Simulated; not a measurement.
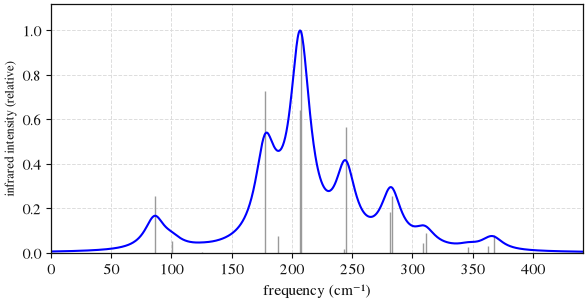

Calculation: perturbation theory at the zone centre of a relaxed insulator, optical modes (intensities summed over a level), dielectric tensors and Born charges, a negative frequency is imaginary, spin-unpolarised plane waves. Level: PBEsol.

- periodic directions: 3
- potentials: PAW
- wave cutoff: 420 eV
- k mesh: 4×4×6

The given structure:
```yaml
crystal:
  lattice:
    - [3.70207, -5.29443, 0.00000]
    - [3.70207, 5.29443, 0.00000]
    - [0.00000, 0.00000, 3.76651]
  atoms:
    - { symbol: Cd, position: [0.00000, 0.50000, 0.00000] }
    - { symbol: F, position: [0.38497, 0.14417, 0.50000] }
    - { symbol: F, position: [0.14417, 0.38497, 0.50000] }
    - { symbol: Mg, position: [0.50000, 0.50000, 0.50000] }
    - { symbol: F, position: [0.87510, 0.12490, 0.00000] }
    - { symbol: F, position: [0.61649, 0.38351, 0.00000] }
    - { symbol: Cd, position: [0.00000, 0.00000, 0.50000] }
    - { symbol: F, position: [0.38351, 0.61649, 0.00000] }
    - { symbol: F, position: [0.12490, 0.87510, 0.00000] }
    - { symbol: Cd, position: [0.50000, 0.00000, 0.00000] }
    - { symbol: F, position: [0.85583, 0.61503, 0.50000] }
    - { symbol: F, position: [0.61503, 0.85583, 0.50000] }
```

Caption: Infrared spectrum of the zone-centre phonons for MgCd₃F₈, space group Cmmm (No. 65) (cell built by us, not taken from a database). Lines are broadened by Lorentzians of 20 cm⁻¹ full width; the spectrum is scaled to its strongest line. These are zero-field (TO) frequencies; inactive modes don't show. Modes with imaginary frequency are left out of the spectrum.

One mode is imaginary, the softest at 25.1i cm⁻¹, so the structure is dynamically unstable. The strongest infrared line is at 207.2 cm⁻¹, followed by 177.9 (73 % of it), 206.4 (64 % of it) and 244.5 (57 % of it).

Note: empty bands loosely converged; reference bands not vouched for.

Run time: the PBEsol phonon run behind this took 50 s on one NVIDIA H100 GPU, with 2 threads of AMD EPYC 7R13 (Zen 3). The host was shared with other jobs. The program was a development build.
